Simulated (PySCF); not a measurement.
# WOH₂: singlet, from a T-shaped (ligand arrangement 2) start

The task is one start of a wider search on WOH₂: the singlet, built as T-shaped (ligand arrangement 2). It is relaxed, tested by its Hessian and followed downhill if it is a saddle.

The runs use PySCF 2.14.0; PBE0, basis W def2-TZVP with ECP60, O def2-TZVP, H def2-TZVP, scalar-relativistic core potentials, no spin–orbit coupling, density fitting.

## 1. Where the work starts

4 atoms, charge 0, spin multiplicity 1.

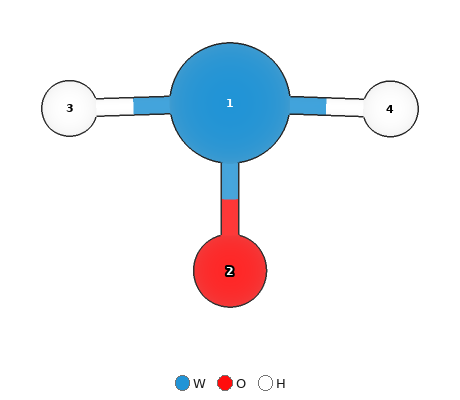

Start geometry, drawn with tungsten blue, oxygen red, hydrogen white; atoms are numbered from 1 in the order of the file.

```xyz
4
charge 0 multiplicity 1
W     0.0000    0.0000   -0.1408
O     0.0000    0.0000    1.6292
H     1.6890    0.0000   -0.0818
H    -1.6890    0.0000   -0.0818
```

## 2. T-shaped (ligand arrangement 2) start, singlet: relaxation

One driver script runs all steps and calls PySCF; scf.py shows how it sets up the SCF of each step. The optimiser is the driver's own. Before each start the driver seeks the lowest SCF state from one or more starting densities and follows internal instabilities, so scf.py alone need not reach the same state.

The program finds C2v symmetry in the start, which this walk keeps. Threshold on the gradient: 0.0003 Eh/bohr, with a further test on the energy change.

The input, scf.py:

```python
from pyscf import gto, scf, dft
mol = gto.M(atom='''
W      0.000000     0.000000    -0.140769
O      0.000000     0.000000     1.629231
H      1.689000    -0.000000    -0.081769
H     -1.689000     0.000000    -0.081769''',
    basis={'W': 'def2-TZVP', 'O': 'def2-TZVP', 'H': 'def2-TZVP'},
    ecp={'W': 'def2-TZVP'},
    charge=0, spin=0)
mf = dft.RKS(mol, xc='PBE0')
mf.grids.atom_grid = (50, 194)
aux = {'W': 'def2-universal-JKFIT', 'O': 'def2-universal-JKFIT', 'H': 'def2-universal-JKFIT'}
mf = mf.density_fit(auxbasis=aux)
mf.kernel()
```

Energy and gradient, step by step:

```
step  energy (Eh)  change (kJ/mol)  largest symmetric gradient (Eh/bohr)
   0  -143.308153             0.00                               0.19034
   1  -143.349130          -107.59                               0.07844
   2  -143.366403          -152.94                               0.01642
   3  -143.374824          -175.04                               0.02346
   4  -143.378812          -185.51                               0.02181
   5  -143.384649          -200.84                               0.01636
   6  -143.385674          -203.53                               0.00591
   7  -143.385698          -203.59                               0.00039
   8  -143.385698          -203.60                               0.00003
```

The walk took 12 s on 4 threads, shared host.

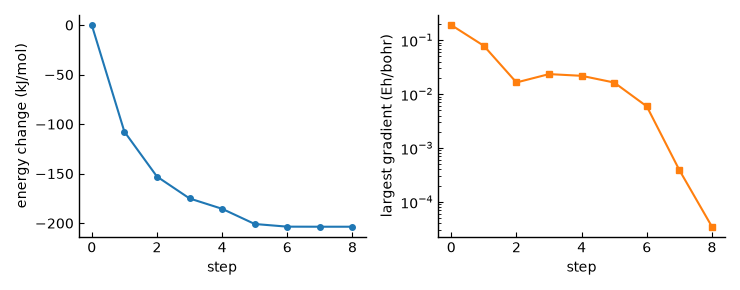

Energy and largest gradient along the walk.

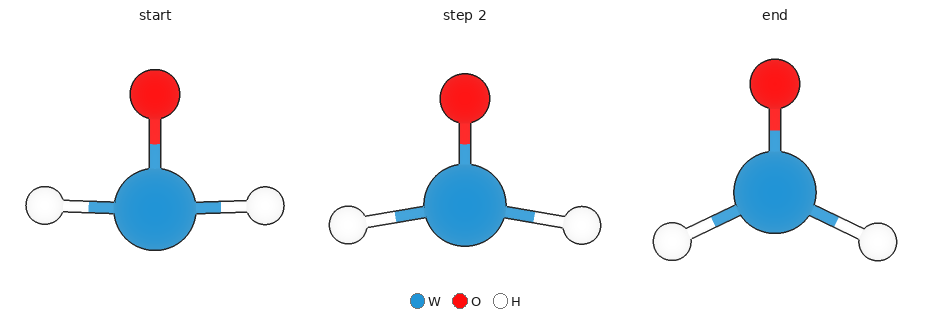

Start and end of the relaxation, with a step between.

End point (C2v, 8 steps, 203.6 kJ/mol gained): W–H 1.750 Å (×2), W–O 1.667 Å; H–W–H 128.5°, H–W–O 115.7° (×2).

## 3. Is it a minimum? Harmonic modes

The point is checked on the finer grid, and tightened if its gradient asks for it. The Hessian and the dipole derivatives come from central differences of analytic gradients, with steps of 0.01 bohr.

scf.py: that of step 2 with these lines changed.

```diff
@@ -3,4 +3,4 @@
-W      0.000000     0.000000    -0.140769
-O      0.000000     0.000000     1.629231
-H      1.689000    -0.000000    -0.081769
-H     -1.689000     0.000000    -0.081769''',
+W      0.000000     0.000000    -0.124457
+O     -0.000000    -0.000000     1.542731
+H      1.576379    -0.000000    -0.884056
+H     -1.576379     0.000000    -0.884056''',
@@ -11 +11 @@
-mf.grids.atom_grid = (50, 194)
+mf.grids.atom_grid = (75, 302)
```

This SCF starts from the last density.

SCF at the final geometry:

```text
init E= -143.385678611683
  HOMO = -0.239323810503873  LUMO = -0.145317643764539  gap/eV = 2.55804
cycle= 1 E= -143.385678611675  delta_E= 7.96e-12  |g|= 6.16e-06  |ddm|= 4.37e-06
  HOMO = -0.239324715813488  LUMO = -0.145318679584086  gap/eV = 2.55803
Extra cycle  E= -143.385678611609  delta_E= 6.61e-11  |g|= 1.97e-05  |ddm|= 1.25e-05
converged SCF energy = -143.385678611609
```

The whole step took 21 s.

Geometry: C2v; W–H 1.750 Å (×2), W–O 1.667 Å; H–W–H 128.5°, H–W–O 115.7° (×2).

Harmonic modes (main isotopes):

```tsv
symmetry	ω (cm⁻¹)	IR (km/mol)	μ (u)
b1	555i	133	1.06
b2	579	1.7	1.16
a1	797	4.1	1.05
a1	1101	151	11.21
b2	1917	210	1.02
a1	1933	58.3	1.01
```

With 1 mode imaginary (up to 555i cm⁻¹) this point is a saddle.

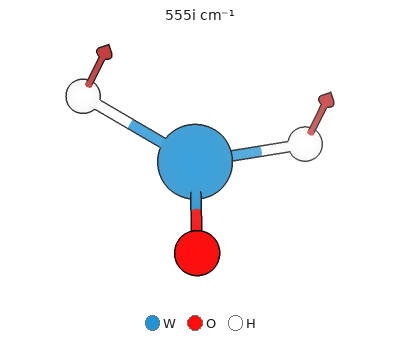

The imaginary mode, as arrows.

Properties at this point:

```
Dipole moment                                                   : 1.50 D
Highest occupied level                                          : -6.51 eV
Lowest empty level                                              : -3.95 eV
Rotational constants                                            : 3.366, 0.3967, 0.3549 cm⁻¹
Zero-point energy (real modes)                                  : 37.8 kJ/mol
Principal polarisabilities                                      : 42.6, 51.5, 56.8 bohr³
Atomisation energy without zero-point energy                    : 1194 kJ/mol
Principal traceless quadrupole moments about the centre of mass : -1.15, -0.18, 1.33 D Å
```

Charges (e) and bond orders:

```json
{"atom": "W1", "Mulliken": "0.64", "Löwdin": "0.54", "polar tensor": "1.17", "Mayer order to W1": "–"}
{"atom": "O2", "Mulliken": "-0.41", "Löwdin": "-0.23", "polar tensor": "-0.68", "Mayer order to W1": "2.26"}
{"atom": "H3,4", "Mulliken": "-0.11", "Löwdin": "-0.16", "polar tensor": "-0.24", "Mayer order to W1": "0.96"}
```

Outer orbital energies (eV). occupied: -45.99, -26.56, -11.88, -11.84, -11.41, -10.99, -8.95, -6.51; empty: -3.95, -2.58, -1.85, -0.97.

Mulliken populations on W1 (outside its core potential): s 3.13, p 6.43, d 3.73, f 0.07.

## 4. Leaving the saddle point

The start is the last point, displaced along its most imaginary mode.

The program finds Cs symmetry in the start, which this walk keeps.

scf.py: that of step 3 with these lines changed.

```diff
@@ -3,4 +3,4 @@
-W      0.000000     0.000000    -0.124457
-O     -0.000000    -0.000000     1.542731
-H      1.576379    -0.000000    -0.884056
-H     -1.576379     0.000000    -0.884056''',
+W      0.000000     0.001914    -0.124457
+O      0.000000    -0.006890     1.542731
+H      1.576379    -0.120000    -0.884056
+H     -1.576379    -0.120000    -0.884056''',
@@ -11 +11 @@
-mf.grids.atom_grid = (75, 302)
+mf.grids.atom_grid = (50, 194)
```

Steps of the walk:

```
step  energy (Eh)  change (kJ/mol)  largest symmetric gradient (Eh/bohr)
   0  -143.386298             0.00                               0.00702
   1  -143.391667           -14.09                               0.03511
   2  -143.391990           -14.94                               0.05055
   3  -143.395544           -24.27                               0.01500
   4  -143.398073           -30.91                               0.01424
   5  -143.398719           -32.61                               0.00213
   6  -143.398740           -32.66                               0.00124
   7  -143.398743           -32.67                               0.00017
   8  -143.398743           -32.67                               0.00004
```

The walk took 14 s.

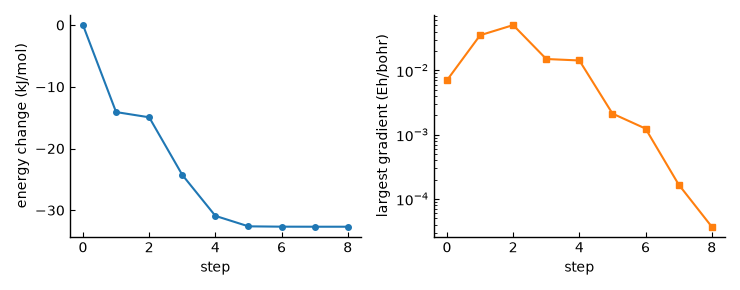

Energy and largest gradient along the walk.

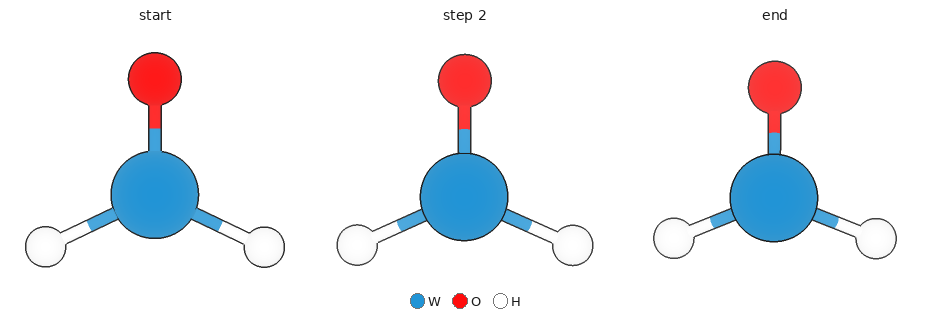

The geometry along the walk, at one scale.

It settles in Cs symmetry, 32.7 kJ/mol below the start, after 8 steps: W–H 1.708 Å (×2), W–O 1.656 Å; H–W–H 117.2°, H–W–O 102.6° (×2).

## 5. Is it a minimum? Harmonic modes

The same treatment as at the point before.

scf.py: that of step 4 with these lines changed.

```diff
@@ -3,4 +3,4 @@
-W      0.000000     0.001914    -0.124457
-O      0.000000    -0.006890     1.542731
-H      1.576379    -0.120000    -0.884056
-H     -1.576379    -0.120000    -0.884056''',
+W      0.000000     0.049227    -0.117808
+O      0.000000    -0.491233     1.447251
+H      1.457485    -0.594364    -0.733127
+H     -1.457485    -0.594364    -0.733127''',
@@ -11 +11 @@
-mf.grids.atom_grid = (50, 194)
+mf.grids.atom_grid = (75, 302)
```

SCF at the final geometry:

```text
init E= -143.398718131982
  HOMO = -0.211187041433657  LUMO = -0.103524546288525  gap/eV = 2.92965
cycle= 1 E= -143.398718131972  delta_E= 9.83e-12  |g|= 7.74e-06  |ddm|= 1.39e-05
  HOMO = -0.211189373256065  LUMO = -0.103526609246038  gap/eV = 2.92965
Extra cycle  E= -143.398718131935  delta_E= 3.66e-11  |g|= 1.5e-05  |ddm|= 2.02e-05
converged SCF energy = -143.398718131935
```

The whole step took 27 s.

Geometry: Cs; W–H 1.708 Å (×2), W–O 1.656 Å; H–W–H 117.2°, H–W–O 102.6° (×2).

Modes, for the most abundant isotopes:

| symmetry | ω (cm⁻¹) | IR (km/mol) | μ (u) | type |
| --- | --- | --- | --- | --- |
| a' | 544 | 76.5 | 1.06 | bend |
| a'' | 647 | 9.8 | 1.12 | bend |
| a' | 759 | 47.9 | 1.03 | bend |
| a' | 1115 | 115 | 14.17 | stretch |
| a'' | 2002 | 239 | 1.02 | stretch |
| a' | 2006 | 41.6 | 1.01 | stretch |

All wavenumbers are real: a minimum.

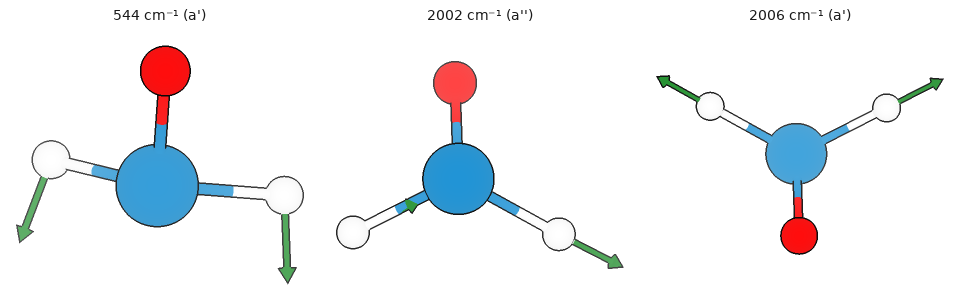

How the atoms move in 3 of the modes.

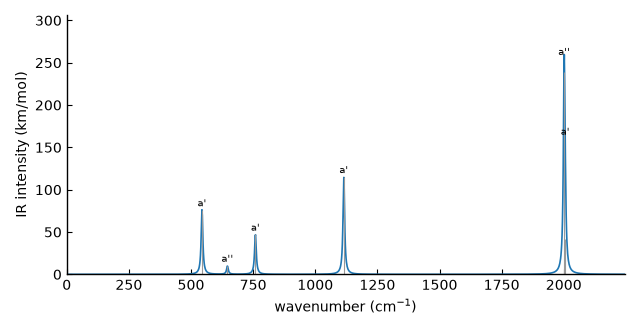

The harmonic infrared spectrum (widths in cm⁻¹). Lines are broadened to a width of 8 cm⁻¹ (Lorentzian).

Constants and moments:

* Dipole moment: 2.91 D
* Highest occupied level: -5.75 eV
* Lowest empty level: -2.82 eV
* Rotational constants: 3.026, 0.3999, 0.3734 cm⁻¹
* Zero-point energy: 42.3 kJ/mol
* Principal polarisabilities: 42.2, 49.5, 64.9 bohr³
* Atomisation energy without zero-point energy: 1229 kJ/mol
* Principal traceless quadrupole moments about the centre of mass: -2.34, 1.05, 1.28 D Å
* Entropy at 298.15 K and 1 bar: 267.3 J/(mol K)
* Heat capacity Cp at 298.15 K: 46.2 J/(mol K)
* Enthalpy at 298.15 K above 0 K: 11.08 kJ/mol
* Rotational symmetry number: 1

Charges (e) and bond orders:

```json
{"atom": "W1", "Mulliken": "0.58", "Löwdin": "0.39", "polar tensor": "1.06", "Mayer order to W1": "–"}
{"atom": "O2", "Mulliken": "-0.39", "Löwdin": "-0.18", "polar tensor": "-0.60", "Mayer order to W1": "2.35"}
{"atom": "H3,4", "Mulliken": "-0.10", "Löwdin": "-0.10", "polar tensor": "-0.23", "Mayer order to W1": "1.00"}
```

Mulliken populations on W1 (outside its core potential): s 2.97, p 6.30, d 4.09, f 0.06.

## 6. Would spin polarisation lower it?

At the lowest minimum the closed shell is tested against spin polarisation, on the (50, 194) grid. It is unstable: an open-shell solution lies lower. That solution was not followed to a minimum here.

## 7. All stationary points

| spin | group | bonds | imaginary modes (cm⁻¹) | ΔE (kJ/mol) | with zero-point energy |
| --- | --- | --- | --- | --- | --- |
| singlet | Cs | W–H 1.708 Å (×2), W–O 1.656 Å | none | 0.0 | 0.0 |
| singlet | C2v | W–H 1.750 Å (×2), W–O 1.667 Å | 555i | 34.2 | – |

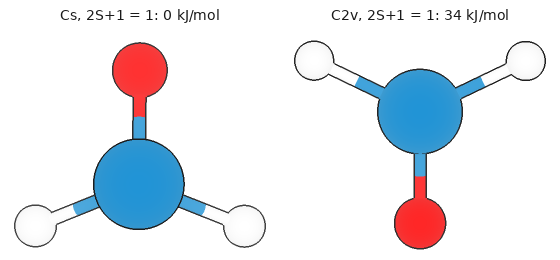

The points, lowest first (tungsten blue, oxygen red, hydrogen white).

## 8. Summary of results

```
                            quantity                                                            value
                             minimum   singlet, Cs (closed shell, unstable towards spin polarisation)
                            geometry   W–H 1.708 Å (×2), W–O 1.656 Å; H–W–H 117.2°, H–W–O 102.6° (×2)
                  wavenumbers (cm⁻¹)  544 (a'), 647 (a''), 759 (a'), 1115 (a'), 2002 (a''), 2006 (a')
                       dipole moment                                                           2.91 D
highest occupied, lowest empty level                                                  -5.75, -2.82 eV
           polar-tensor charge of W1                                                          +1.06 e
                   zero-point energy                                                      42.3 kJ/mol
```

**Reading.** The T-shaped (ligand arrangement 2) start (C2v) ends in a minimum of Cs symmetry, after a first stop at a saddle point 34.2 kJ/mol higher, from which it was pushed off along an imaginary mode. In the infrared the band at 2002 cm⁻¹ (a'', stretch) leads. Other starts or spin states, not run here, may lie lower. A stability analysis at the minimum finds the closed shell unstable towards spin polarisation: an open-shell solution lies lower, and these values are not those of the lowest state. Spin–orbit coupling, left out here, can matter for elements this heavy.

The search up to here took 79 s on 4 threads, shared host.
